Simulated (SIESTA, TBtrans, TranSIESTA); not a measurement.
# Mo chain with an N atom bridging one bond (relaxed at zero bias, lead layers held): electron transport, part 5 of 6

Wanted: T(E) and the current-voltage curve of Mo chain with an N atom bridging one bond (relaxed at zero bias, lead layers held). The current runs along the third cell vector; the first and last atoms are layers of the leads.

SIESTA 5.4.2, TranSIESTA 5.4.2 and TBtrans 5.4.2; LDA, numerical atomic orbitals (DZP), PseudoDojo norm-conserving files converted to PSML; Green functions with half-infinite leads (the session's first sound run).

So far. Step 14 (Transmission and current under bias, case first run …): The current is 158 μA for both spins, so I/V is 1.36 G0. TBtrans prints one spin, half of that.

## Step 16: Self-consistent junction under bias, case bias reversed, bias -0.25 V

This step: LDA, numerical atomic orbitals (DZP), PseudoDojo norm-conserving files converted to PSML; open system by non-equilibrium Green functions (TranSIESTA 5.4.2).

The bias is reversed, starting again from a zero-bias density: -0.25 V.

Contents of DEV.fdf:

```
SystemLabel DEV
NumberOfAtoms 13
NumberOfSpecies 2
%block ChemicalSpeciesLabel
  1 42 Mo
  2 7 N
%endblock ChemicalSpeciesLabel
LatticeConstant 1.0 Ang
%block LatticeVectors
  9.000000 0.000000 0.000000
  0.000000 9.000000 0.000000
  0.000000 0.000000 27.200000
%endblock LatticeVectors
AtomicCoordinatesFormat Ang
%block AtomicCoordinatesAndAtomicSpecies
  4.500000 4.500000 1.125000 1
  4.500000 4.500000 3.375000 1
  4.500000 4.500000 5.625000 1
  4.500000 4.500000 7.875000 1
  4.254955 4.500002 9.896245 1
  4.499049 4.499999 12.540724 1
  6.069697 4.500001 13.600246 2
  4.499148 4.500001 14.662863 1
  4.255381 4.500001 17.303120 1
  4.500000 4.500000 19.325000 1
  4.500000 4.500000 21.575000 1
  4.500000 4.500000 23.825000 1
  4.500000 4.500000 26.075000 1
%endblock AtomicCoordinatesAndAtomicSpecies
XC.Functional LDA
XC.Authors PW92
PAO.BasisSize DZP
PAO.EnergyShift 0.01 Ry
PAO.SplitNorm 0.15
Mesh.Cutoff 300 Ry
ElectronicTemperature 300 K
Spin non-polarized
MaxSCFIterations 120
SCF.MustConverge true
SCF.DM.Tolerance 0.002
SCF.H.Tolerance 0.03 eV
TS.SCF.DM.Tolerance 0.0001
TS.SCF.H.Tolerance 3.675e-04 Ry
SCF.Mixer.Method Pulay
SCF.Mixer.Weight 0.1
SCF.Mixer.History 4
WriteMullikenPop 1
%block kgrid.MonkhorstPack
  1 0 0 0.0
  0 1 0 0.0
  0 0 6 0.0
%endblock kgrid.MonkhorstPack
%block TS.Elecs
  Left
  Right
%endblock TS.Elecs
%block TS.Elec.Left
  HS ELEC.TSHS
  DM-init bulk
  chemical-potential Left
  semi-inf-direction -A3
  electrode-position 1
  bulk true
  Eta 0.0001 eV
  Out-of-core true
  tbt.Out-of-core false
%endblock TS.Elec.Left
%block TS.Elec.Right
  HS ELEC.TSHS
  DM-init bulk
  chemical-potential Right
  semi-inf-direction +A3
  electrode-position end -1
  bulk true
  Eta 0.0001 eV
  Out-of-core true
  tbt.Out-of-core false
%endblock TS.Elec.Right
%block TS.ChemPots
  Left
  Right
%endblock TS.ChemPots
%block TS.ChemPot.Left
  mu V/2
  contour.eq
    begin
      C-Left
      T-Left
    end
%endblock TS.ChemPot.Left
%block TS.Contour.C-Left
  part circle
  from -80.0 eV + V/2 to -10 kT + V/2
  points 40
  method g-legendre
%endblock TS.Contour.C-Left
%block TS.Contour.T-Left
  part tail
  from prev to inf
  points 10
  method g-fermi
%endblock TS.Contour.T-Left
%block TS.ChemPot.Right
  mu -V/2
  contour.eq
    begin
      C-Right
      T-Right
    end
%endblock TS.ChemPot.Right
%block TS.Contour.C-Right
  part circle
  from -80.0 eV - V/2 to -10 kT - V/2
  points 40
  method g-legendre
%endblock TS.Contour.C-Right
%block TS.Contour.T-Right
  part tail
  from prev to inf
  points 10
  method g-fermi
%endblock TS.Contour.T-Right
TS.Elecs.Neglect.Principal true
TS.Contours.Eq.Pole 2.5 eV
%block TS.Contours.nEq
  neq
%endblock TS.Contours.nEq
%block TS.Contour.nEq.neq
  part line
  from -|V|/2 - 5 kT to |V|/2 + 5 kT
  delta 0.02 eV
  method mid-rule
%endblock TS.Contour.nEq.neq
SaveElectrostaticPotential true
DM.UseSaveDM true
SolutionMethod transiesta
TS.Voltage -0.25 eV
TS.SCF.dQ.Converge false
TS.Contours.nEq.Eta 0.005 eV
```

On the command line:

```
OMP_NUM_THREADS=1 mpirun -n 4 siesta DEV.fdf > reverse.scf-0.25.out
```

The program printed:

```text
[...]
initatomlists: Number of atoms, orbitals, and projectors:     13   241   224
siesta: k-grid: Number of k-points = 4
ts: Voltage                                         =   -0.2500 Volts
Attempting to read DM, EDM from TSDE file... Succeeded...
InitMesh: MESH = 96 x 96 x 288 = 2654208
[...]
iscf     Eharris(eV)        E_KS(eV)     FreeEng(eV)     dDmax    Ef(eV) dHmax(eV)
[...]
ts-scf:   14   -29929.257639   -29929.276504   -29929.276504  0.000508 -4.100797  0.005714
ts-q:    60.142    54.903     0.990    54.903     1.011  0.464E-01
[...]
ts-q:    60.142    54.903     0.990    54.903     1.011  0.461E-01
ts-scf:   17   -29929.275555   -29929.277736   -29929.277736  0.000071 -4.100797  0.003020
[...]
SCF Convergence by DM+H criterion
max |DM_out - DM_in|         :     0.0000714321
max |H_out - H_in|      (eV) :     0.0030200330
     Q(TS) - Q(dev)          :     0.0460597052
SCF cycle converged after 17 iterations
Total charge                  [Q]  :    173.04606
Excess charge                [dQ]  :  4.60597E-02
siesta:         Total =  -23185.508736
siesta:         Fermi =      -4.100797
dhscf: Vacuum level (max, mean) =    0.525368   -0.006373 eV
Job completed
```

It took 15 s on 4 MPI ranks of Arm Neoverse V1, shared host; peak memory 1.1 GiB.

The potential energy less that at 0 V, bias -0.25 V oscillates, so the rows of the table below give means over windows of 2 Å about each position, cut where the curve ends. Its maxima inside the range that stand out by 2 % of the span (Å: eV): 5.7: -0.107, 8.9: -0.0972, 12.9: 0.0352, 14.7: 0.0565, 17.5: 0.117, 19.3: 0.119. Its minima: 7.9: -0.123, 9.7: -0.120, 13.8: 0.0216, 15.3: 0.0495, 18.3: 0.0975, 21.0: 0.106.

Electrostatic, mean over the points within 1.5 Å of the atoms' projections. The potential energy less that at 0 V, bias -0.25 V by z; means over each step:

| z (Å) | potential energy less that at 0 V, bias -0.25 V (eV) |
| --- | --- |
| 0 | -0.123 |
| 2 | -0.117 |
| 4 | -0.111 |
| 6 | -0.108 |
| 8 | -0.113 |
| 10 | -0.102 |
| 12 | -0.00515 |
| 14 | 0.0358 |
| 16 | 0.0660 |
| 18 | 0.107 |
| 20 | 0.111 |
| 22 | 0.108 |
| 24 | 0.114 |
| 26 | 0.121 |

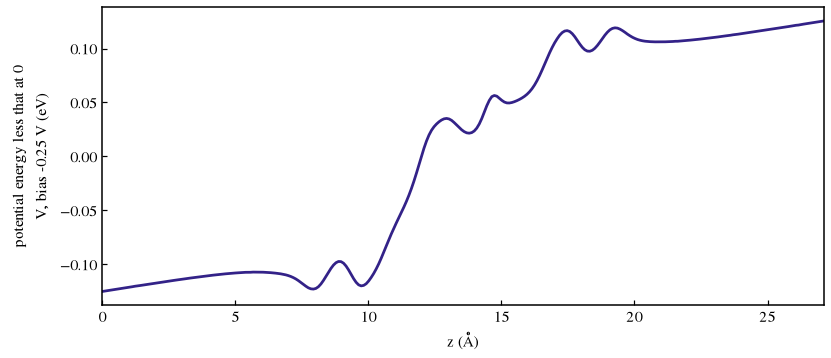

Potential energy less that at 0 V, bias -0.25 V against z.

The open region is not held to a fixed charge; it ends 0.046 electron over neutrality, which can shift levels.

## Step 17: Transmission and current under bias, case bias reversed, bias -0.25 V

This step: LDA, numerical atomic orbitals (DZP), PseudoDojo norm-conserving files converted to PSML; open system by non-equilibrium Green functions (TBtrans 5.4.2).

Contents of TBT.fdf:

```
TS.Voltage -0.25 eV
%block TBT.k
  1 0 0 0.0
  0 1 0 0.0
  0 0 1 0.0
%endblock TBT.k
%block TBT.Contour.line
  from -2.0125 eV to 2.0125 eV
  delta 0.025 eV
  method mid-rule
%endblock TBT.Contour.line
TBT.T.Bulk true
TBT.DOS.Gf true
TBT.T.Eig 3
TBT.Elecs.Eta 0.0001 eV
TBT.DOS.A true
TBT.Current.Orb true
%include DEV.fdf
```

On the command line:

```
OMP_NUM_THREADS=1 mpirun -n 4 tbtrans TBT.fdf > reverse.tbt-0.25.out
```

The program printed:

```text
[set-up: chosen lines alone; mixer, timer, moment and ruler lines and repeats of a warning are left out throughout]
                           *  WELCOME TO TBtrans  *
reinit: Reading from file TBT.fdf
reinit: System Label: DEV
tbt: Number of transport k-points = 1
tbt: Electronic temperature (reference)             =  300.0000 K
tbt: Voltage                                        =   -0.2500 Volts
tbt:           >> Electrodes <<
tbt: >> Left
tbt:   Chemical shift                               =   -0.125000 eV
tbt:   Electronic temperature                       =  300.000000 K
[...]
tbt:   Chemical shift                               =    0.125000 eV
tbt:   Electronic temperature                       =  300.000000 K
tbt:   Electrode self-energy imaginary Eta          =  0.1000E-03 eV
ts:              >> TBtrans contour <<
 Left principal cell is perfect!
 Right principal cell is perfect!
Region (5): [A]-device
  [ 5 -- 9 ]
  [ 1 -- 4 ]
  [ 5 -- 9 ]
  [ 10 -- 13 ]
  [ 5 -- 9 ]
Region (2): [TRI] device region
tbt: [memory] sum of electrode and sparse: 1.232 MB
tbt: Estimated file size of DEV.TBT.nc: 4.616 MB
[...]
Currents (ensure entire Fermi function window):
Left -> Right, V [V] / I [A]: -.250000     V / -.139422E-04 A
Left -> Right, V [V] / P [W]: -.250000     V / -.193929E-05 W
```

The job ended after 2.9 s (4 MPI ranks; peak memory 0.21 GiB).

One spin; bias -0.25 V. Table of transmission by energy, zero at the mean Fermi level:

| energy (eV) | transmission |
| --- | --- |
| -2.0000 | 0.784 |
| -1.7500 | 0.281 |
| -1.5000 | 0.486 |
| -1.2500 | 1.16 |
| -1.0000 | 1.38 |
| -0.7500 | 1.14 |
| -0.6750 | 1.63 |
| -0.5000 | 1.08 |
| -0.2500 | 1.11 |
| 0.0000 | 1.36 |
| 0.2000 | 2.26 |
| 0.2500 | 2.03 |
| 0.5000 | 2.10 |
| 0.7500 | 2.98 |
| 1.0000 | 2.34 |
| 1.2500 | 1.66 |
| 1.5000 | 1.58 |
| 1.7500 | 0.957 |
| 2.0000 | 0.668 |

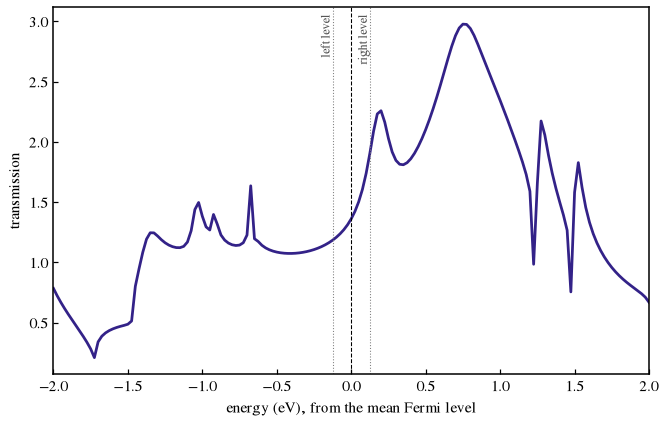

Transmission, plotted against energy.

The current is -27.9 μA for both spins, so I/V is 1.44 G0. TBtrans prints one spin, half of that. By hand: Landauer's sum over the window from -0.125 to 0.125 eV: T at five even points is 1.18, 1.25, 1.36, 1.55, 1.90, Simpson's rule gives a mean of 1.42, and I ≈ 77.48 µS × 1.42 × -0.25 V = -27.5 μA, with sharp Fermi edges.

## Step 18: Transmission and current under bias, case bias reversed, bias -0.5 V

The self-consistent run for this step, of the same form as before, is left out; it ended after 19 cycles with 0.047 electron out of balance.

TBT.fdf, as its differences from that of step 17:

```diff
@@ -1,2 +1,2 @@
-TS.Voltage -0.25 eV
+TS.Voltage -0.5 eV
 %block TBT.k
```

On the command line:

```
OMP_NUM_THREADS=1 mpirun -n 4 tbtrans TBT.fdf > reverse.tbt-0.5.out
```

The program printed:

```text
[set-up: chosen lines alone; mixer, timer, moment and ruler lines and repeats of a warning are left out throughout]
                           *  WELCOME TO TBtrans  *
reinit: Reading from file TBT.fdf
reinit: System Label: DEV
tbt: Number of transport k-points = 1
tbt: Electronic temperature (reference)             =  300.0000 K
tbt: Voltage                                        =   -0.5000 Volts
tbt:           >> Electrodes <<
tbt: >> Left
tbt:   Chemical shift                               =   -0.250000 eV
tbt:   Electronic temperature                       =  300.000000 K
[...]
tbt:   Chemical shift                               =    0.250000 eV
tbt:   Electronic temperature                       =  300.000000 K
tbt:   Electrode self-energy imaginary Eta          =  0.1000E-03 eV
ts:              >> TBtrans contour <<
 Left principal cell is perfect!
 Right principal cell is perfect!
Region (5): [A]-device
  [ 5 -- 9 ]
  [ 1 -- 4 ]
  [ 5 -- 9 ]
  [ 10 -- 13 ]
  [ 5 -- 9 ]
Region (2): [TRI] device region
tbt: [memory] sum of electrode and sparse: 1.232 MB
tbt: Estimated file size of DEV.TBT.nc: 4.616 MB
[...]
Currents (ensure entire Fermi function window):
Left -> Right, V [V] / I [A]: -.500000     V / -.267456E-04 A
Left -> Right, V [V] / P [W]: -.500000     V / -.754215E-05 W
```

Run time: 2.9 s. Hardware: 4 MPI ranks; peak memory 0.21 GiB.

One spin; bias -0.5 V. The transmission by energy, zero at the mean Fermi level:

| energy (eV) | transmission |
| --- | --- |
| -2.0000 | 0.885 |
| -1.7500 | 0.531 |
| -1.5000 | 0.591 |
| -1.2500 | 1.23 |
| -1.0000 | 1.44 |
| -0.9500 | 1.62 |
| -0.7500 | 1.09 |
| -0.5500 | 1.77 |
| -0.5000 | 1.11 |
| -0.2500 | 1.08 |
| 0.0000 | 1.25 |
| 0.2500 | 2.23 |
| 0.5000 | 2.01 |
| 0.7500 | 2.93 |
| 0.8250 | 3.08 |
| 1.0000 | 2.52 |
| 1.1750 | 2.45 |
| 1.2500 | 2.12 |
| 1.5000 | 1.26 |
| 1.7500 | 1.03 |
| 2.0000 | 0.543 |

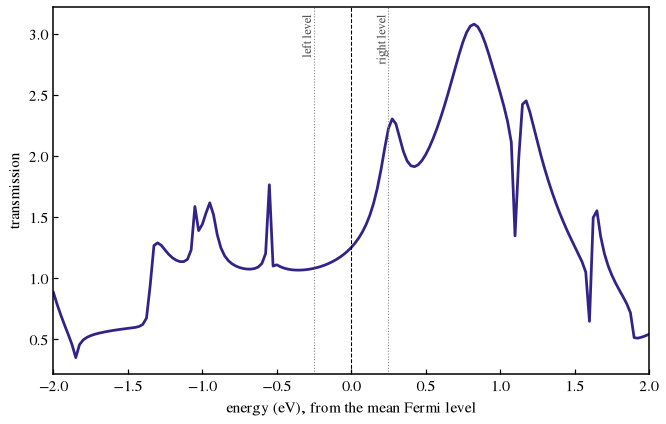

Transmission, plotted against energy.

The current is -53.5 μA for both spins, so I/V is 1.38 G0. TBtrans prints one spin, half of that. By hand: Landauer's sum over the window from -0.25 to 0.25 eV: T at five even points is 1.08, 1.14, 1.25, 1.52, 2.23, Simpson's rule gives a mean of 1.37, and I ≈ 77.48 µS × 1.37 × -0.5 V = -53.1 μA, with sharp Fermi edges.

## Step 19: The open system under bias, case bias reversed, bias -0.75 V

This step: LDA, numerical atomic orbitals (DZP), PseudoDojo norm-conserving files converted to PSML; open system by non-equilibrium Green functions (TranSIESTA 5.4.2).

The bias moves on to -0.75 V from the last converged density.

DEV.fdf, as its differences from that of step 16:

```diff
@@ -136,3 +136,3 @@
 SolutionMethod transiesta
-TS.Voltage -0.25 eV
+TS.Voltage -0.75 eV
 TS.SCF.dQ.Converge false
```

On the command line:

```
OMP_NUM_THREADS=1 mpirun -n 4 siesta DEV.fdf > reverse.scf-0.75.out
```

The program printed:

```text
[...]
initatomlists: Number of atoms, orbitals, and projectors:     13   241   224
siesta: k-grid: Number of k-points = 4
ts: Voltage                                         =   -0.7500 Volts
Attempting to read DM, EDM from TSDE file... Succeeded...
InitMesh: MESH = 96 x 96 x 288 = 2654208
[...]
iscf     Eharris(eV)        E_KS(eV)     FreeEng(eV)     dDmax    Ef(eV) dHmax(eV)
[...]
ts-scf:   21   -29929.011668   -29929.022210   -29929.022210  0.000211 -4.100797  0.003749
ts-q:    60.164    54.903     0.957    54.903     1.023  0.477E-01
[...]
ts-q:    60.164    54.903     0.957    54.903     1.023  0.475E-01
ts-scf:   24   -29929.022111   -29929.023075   -29929.023075  0.000042 -4.100797  0.001440
[...]
SCF Convergence by DM+H criterion
max |DM_out - DM_in|         :     0.0000416205
max |H_out - H_in|      (eV) :     0.0014399564
     Q(TS) - Q(dev)          :     0.0474845832
SCF cycle converged after 24 iterations
Total charge                  [Q]  :    173.04748
Excess charge                [dQ]  :  4.74846E-02
siesta:         Total =  -23185.254075
siesta:         Fermi =      -4.100797
dhscf: Vacuum level (max, mean) =    0.605851    0.009197 eV
Job completed
```

Wall time 21 s (4 MPI ranks); peak memory 1 GiB.

The potential energy less that at 0 V, bias -0.75 V oscillates, so the rows of the table below give means over windows of 2.5 Å about each position, cut where the curve ends. Its maxima inside the range that stand out by 2 % of the span (Å: eV): 5.7: -0.321, 8.9: -0.293, 12.8: 0.189, 14.7: 0.238, 17.5: 0.347, 19.3: 0.354. Its minima: 7.9: -0.371, 9.7: -0.350, 13.7: 0.123, 15.8: 0.184, 18.3: 0.296, 20.8: 0.316.

Electrostatic, mean over the points within 1.5 Å of the atoms' projections. The potential energy less that at 0 V, bias -0.75 V by z; means over each step:

| z (Å) | potential energy less that at 0 V, bias -0.75 V (eV) |
| --- | --- |
| 0.0 | -0.368 |
| 2.5 | -0.346 |
| 5.0 | -0.325 |
| 7.5 | -0.341 |
| 10.0 | -0.281 |
| 12.5 | 0.0969 |
| 15.0 | 0.191 |
| 17.5 | 0.303 |
| 20.0 | 0.330 |
| 22.5 | 0.326 |
| 25.0 | 0.352 |

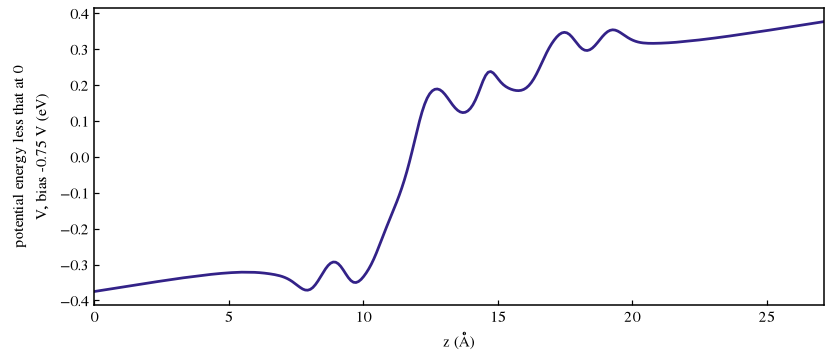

Potential energy less that at 0 V, bias -0.75 V, plotted against z.

The open region is not held to a fixed charge; it ends 0.048 electron over neutrality, which can shift levels.

## Step 20: Transmission and current under bias, case bias reversed, bias -0.75 V

This step: LDA, numerical atomic orbitals (DZP), PseudoDojo norm-conserving files converted to PSML; open system by non-equilibrium Green functions (TBtrans 5.4.2).

TBT.fdf, as its differences from that of step 18:

```diff
@@ -1,2 +1,2 @@
-TS.Voltage -0.5 eV
+TS.Voltage -0.75 eV
 %block TBT.k
```

On the command line:

```
OMP_NUM_THREADS=1 mpirun -n 4 tbtrans TBT.fdf > reverse.tbt-0.75.out
```

The program printed:

```text
[set-up: chosen lines alone; mixer, timer, moment and ruler lines and repeats of a warning are left out throughout]
                           *  WELCOME TO TBtrans  *
reinit: Reading from file TBT.fdf
reinit: System Label: DEV
tbt: Number of transport k-points = 1
tbt: Electronic temperature (reference)             =  300.0000 K
tbt: Voltage                                        =   -0.7500 Volts
tbt:           >> Electrodes <<
tbt: >> Left
tbt:   Chemical shift                               =   -0.375000 eV
tbt:   Electronic temperature                       =  300.000000 K
[...]
tbt:   Chemical shift                               =    0.375000 eV
tbt:   Electronic temperature                       =  300.000000 K
tbt:   Electrode self-energy imaginary Eta          =  0.1000E-03 eV
ts:              >> TBtrans contour <<
 Left principal cell is perfect!
 Right principal cell is perfect!
Region (5): [A]-device
  [ 5 -- 9 ]
  [ 1 -- 4 ]
  [ 5 -- 9 ]
  [ 10 -- 13 ]
  [ 5 -- 9 ]
Region (2): [TRI] device region
tbt: [memory] sum of electrode and sparse: 1.232 MB
tbt: Estimated file size of DEV.TBT.nc: 4.616 MB
[...]
Currents (ensure entire Fermi function window):
Left -> Right, V [V] / I [A]: -.750000     V / -.394826E-04 A
Left -> Right, V [V] / P [W]: -.750000     V / -.168211E-04 W
```

Run time: 2.9 s. Hardware: 4 MPI ranks; peak memory 0.21 GiB.

One spin; bias -0.75 V. Transmission against energy, zero at the mean Fermi level:

| energy (eV) | transmission |
| --- | --- |
| -2.000 | 1.03 |
| -1.800 | 0.704 |
| -1.600 | 0.676 |
| -1.400 | 0.675 |
| -1.200 | 1.18 |
| -1.150 | 1.57 |
| -1.000 | 1.23 |
| -0.875 | 1.61 |
| -0.800 | 1.18 |
| -0.600 | 1.04 |
| -0.425 | 2.11 |
| -0.400 | 1.04 |
| -0.200 | 1.08 |
| 0.000 | 1.18 |
| 0.200 | 1.52 |
| 0.375 | 2.36 |
| 0.400 | 2.31 |
| 0.600 | 2.21 |
| 0.800 | 3.02 |
| 0.900 | 3.27 |
| 1.000 | 2.46 |
| 1.200 | 2.29 |
| 1.400 | 1.60 |
| 1.600 | 1.11 |
| 1.800 | 0.642 |
| 2.000 | 0.579 |

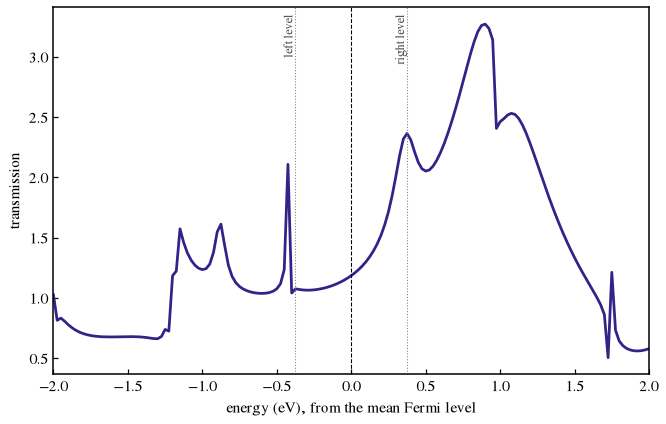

Transmission against energy.

The current is -79.0 μA for both spins, so I/V is 1.36 G0. TBtrans prints one spin, half of that. By hand: Landauer's sum over the window from -0.375 to 0.375 eV: T at five even points is 1.07, 1.08, 1.18, 1.48, 2.36, Simpson's rule gives a mean of 1.34, and I ≈ 77.48 µS × 1.34 × -0.75 V = -77.8 μA, with sharp Fermi edges.

## Step 21: Side by side

The series side by side:

| bias (V) | current (A, both spins) |
| --- | --- |
| -0.75 | -7.90e-5 |
| -0.5 | -5.35e-5 |
| -0.25 | -2.79e-5 |
| 0.25 | 2.80e-5 |
| 0.5 | 5.37e-5 |
| 0.75 | 7.93e-5 |
| 1 | 1.07e-4 |
| 1.25 | 1.36e-4 |
| 1.5 | 1.58e-4 |

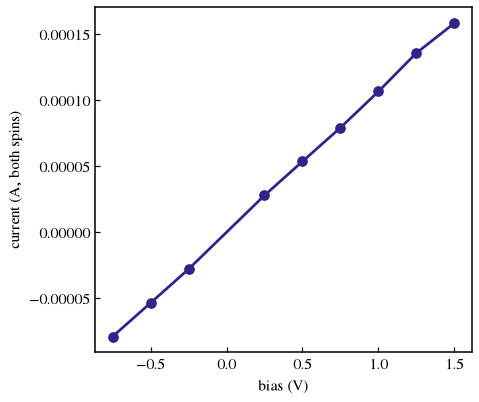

The series as plots.

The runs together. Transmission against energy, zero at the mean Fermi level:

| energy (eV) | -0.75 | -0.25 | 0.25 | 0.75 | 1 | 1.5 |
| --- | --- | --- | --- | --- | --- | --- |
| -2.0000 | 1.03 | 0.784 | 0.781 | 1.01 | 1.45 | 1.19 |
| -1.7500 | 0.688 | 0.281 | 0.282 | 0.683 | 0.820 | 1.09 |
| -1.5000 | 0.679 | 0.486 | 0.482 | 0.674 | 0.753 | 1.03 |
| -1.2500 | 0.739 | 1.16 | 1.16 | 0.715 | 0.805 | 0.838 |
| -1.1500 | 1.57 | 1.12 | 1.12 | 1.57 | 0.749 | 0.742 |
| -1.0000 | 1.23 | 1.38 | 1.37 | 1.24 | 1.16 | 0.421 |
| -0.8750 | 1.61 | 1.23 | 1.23 | 1.59 | 1.29 | 0.520 |
| -0.7500 | 1.09 | 1.14 | 1.14 | 1.09 | 1.15 | 1.12 |
| -0.5000 | 1.08 | 1.08 | 1.08 | 1.08 | 1.01 | 0.974 |
| -0.4250 | 2.11 | 1.07 | 1.07 | 2.14 | 1.05 | 0.980 |
| -0.2500 | 1.07 | 1.11 | 1.11 | 1.07 | 1.03 | 1.03 |
| 0.0000 | 1.18 | 1.36 | 1.36 | 1.19 | 1.14 | 1.07 |
| 0.2500 | 1.72 | 2.03 | 2.01 | 1.73 | 1.49 | 1.30 |
| 0.3750 | 2.36 | 1.83 | 1.83 | 2.35 | 2.04 | 1.54 |
| 0.5000 | 2.05 | 2.10 | 2.11 | 2.05 | 2.36 | 2.11 |
| 0.7500 | 2.79 | 2.98 | 2.97 | 2.80 | 2.77 | 1.91 |
| 0.9000 | 3.27 | 2.65 | 2.65 | 3.25 | 2.18 | 2.12 |
| 1.0000 | 2.46 | 2.34 | 2.34 | 2.46 | 2.37 | 2.36 |
| 1.2500 | 2.11 | 1.66 | 1.66 | 2.10 | 2.15 | 2.49 |
| 1.5000 | 1.33 | 1.58 | 1.57 | 1.33 | 1.38 | 0.836 |
| 1.7500 | 1.21 | 0.957 | 0.956 | 1.21 | 0.543 | 0.670 |
| 2.0000 | 0.579 | 0.668 | 0.669 | 0.580 | 0.627 | 0.789 |

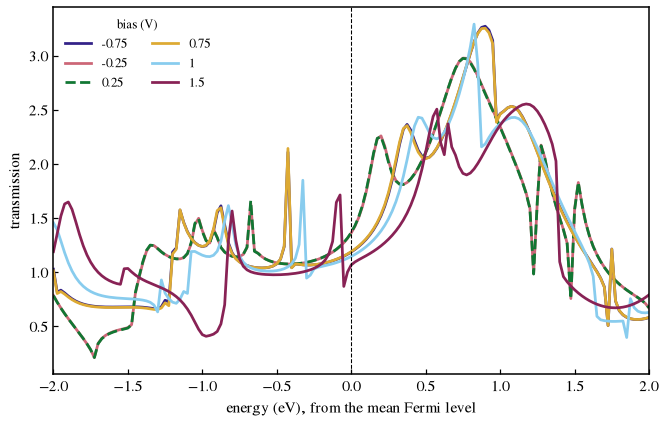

Transmission against energy.

## Step 22: The I-V curve, case bias reversed

This step: LDA, numerical atomic orbitals (DZP), PseudoDojo norm-conserving files converted to PSML; open system by non-equilibrium Green functions (SIESTA post-processed).

Table of current through one cell, both spins by bias:

| bias (V) | self-consistent (μA) | from the zero-bias transmission (μA) |
| --- | --- | --- |
| 0.000 | 0 | 0 |
| -0.250 | -27.9 | -30.2 |
| -0.500 | -53.5 | -61.1 |
| -0.750 | -79.0 | -89.4 |

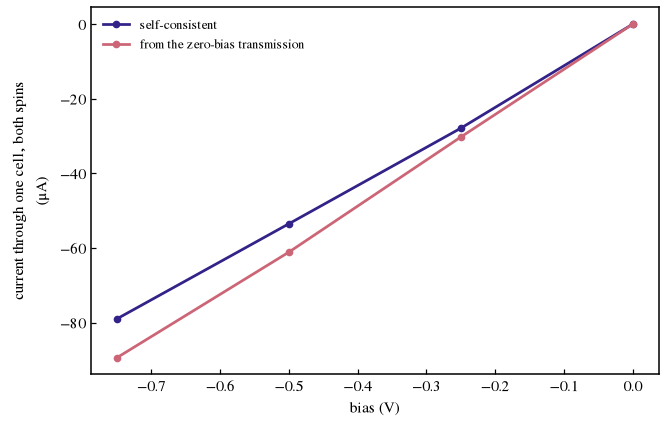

Current through one cell, both spins, plotted against bias.

(Continued in part 6 of 6.)

[Logs are printed without paths, hosts, clocks, repeated set-up lines and the standing remarks that a program may print on its own settings, such as how far it seeks lower states.]

[Hosts, paths, dates, database ids (printed as entryN), source tags and the programs' standing remarks are cut or masked in the printed files.]

[The hand estimate by Mott's formula is printed only where it lies within 25 % of the full integral.]
